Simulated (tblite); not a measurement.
C2H9GeO2 (charge −1): frequency calculation

C2H9GeO2, charge −1, SMILES C[O][GeH3-][O]C, computed with GFN2-xTB harmonic vibrations, gas phase (tblite 0.8.0).

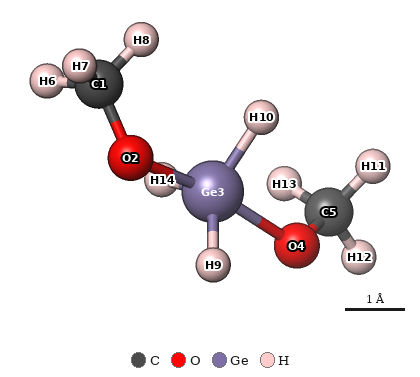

**Figure 1.** The structure (ball-and-stick view, seen at a tilt; atoms are numbered from 1 in the order of the input). Sticks mark near contacts. Bond lengths as drawn: C–H 1.10 to 1.11 Å, C–O 1.36 Å, Ge–H 1.49 to 1.53 Å and Ge–O 1.98 to 1.99 Å.

### The input
```
{"job": {"kind": "ir", "xc": "GFN2-xTB", "basis": "xTB"}, "charge": -1, "multiplicity": 1}
C     -2.535394     0.064109    -1.258196
O     -2.100359     0.604665    -0.083268
Ge    -0.238234     0.338634     0.555870
O      1.512932     0.379022     1.487744
C      2.559965    -0.381867     1.054587
H     -2.940820    -0.955858    -1.125510
H     -3.338911     0.684750    -1.692049
H     -1.731554    -0.008536    -2.013599
H     -0.660214     1.256057     1.650095
H      0.345911     0.734074    -0.798989
H      3.073514     0.064089     0.183064
H      3.307590    -0.491777     1.858740
H      2.248461    -1.398154     0.751718
H     -0.332888    -1.182610     0.633807
```

The first line tells a small driver script what to run in tblite; the rest is the geometry in Å.

Machine: 1 CPU thread, shared host.

Launched with:
```bash
OMP_NUM_THREADS=1 python <driver script> task.json out
```

### Log
```
mode    cm-1     km/mol
  1     -21.5      0.48
  2      77.8      0.22
  3      81.9      0.03
  4     109.3      1.96
  5     118.5      2.20
  6     179.4      1.01
  7     239.0      6.23
  8     279.8     32.65
  9     316.0    426.74
 10     362.5     33.97
 11     598.8    247.24
 12     755.0    282.14
 13     807.8      8.81
 14     856.6    388.46
 15     881.3    123.78
 16    1103.3    166.86
 17    1116.2    133.91
 18    1163.4      2.16
 19    1164.6     13.27
 20    1170.7     30.09
 21    1173.4      0.37
 22    1434.8     33.82
 23    1435.7     21.03
 24    1512.8      2.72
 25    1514.4      3.26
 26    1522.4      6.08
 27    1524.1      4.39
 28    1691.5    137.77
 29    1752.0    834.01
 30    2036.1    491.79
 31    2737.6    113.92
 32    2738.5    235.05
 33    2758.0    166.32
 34    2763.9    167.89
 35    2815.9    274.33
 36    2821.5    136.89
ZPE 261.001  H(298)-E 288.668  G(298)-E 170.732 kJ/mol  S 395.56 J/(mol K)
```

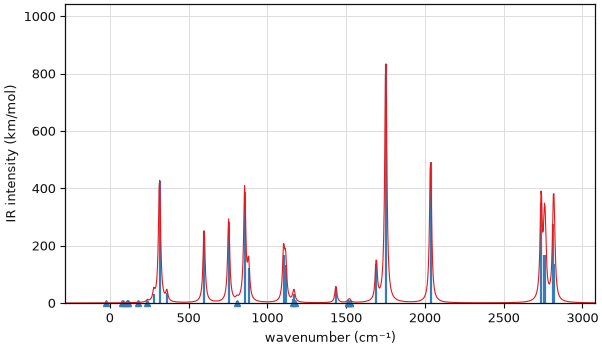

**Figure 2.** Harmonic infrared spectrum, unscaled: sticks (degenerate modes added up, dark ones marked on the axis) with a Lorentzian envelope of 16 cm⁻¹ full width, scaled to the tallest stick; imaginary modes are drawn at negative wavenumbers. 36 modes from 22i to 2822 cm⁻¹, 1 imaginary beyond 8i (22i cm⁻¹): not a clean minimum; so soft a mode can be a shallow saddle, an incomplete relaxation or noise of the force constants. The strongest line is at 1752 cm⁻¹ (834 km/mol).

### Summary

- outcome: converged
- total energy: −520.8553 eV
- zero-point energy: 62.3810 kcal/mol
- peak memory: 0.49 GiB

Timing: the GFN2-xTB harmonic vibrations run behind this (14 atoms in its input) took 0.38 s of wall time on one thread of Arm Neoverse V1. The machine was shared with other jobs.
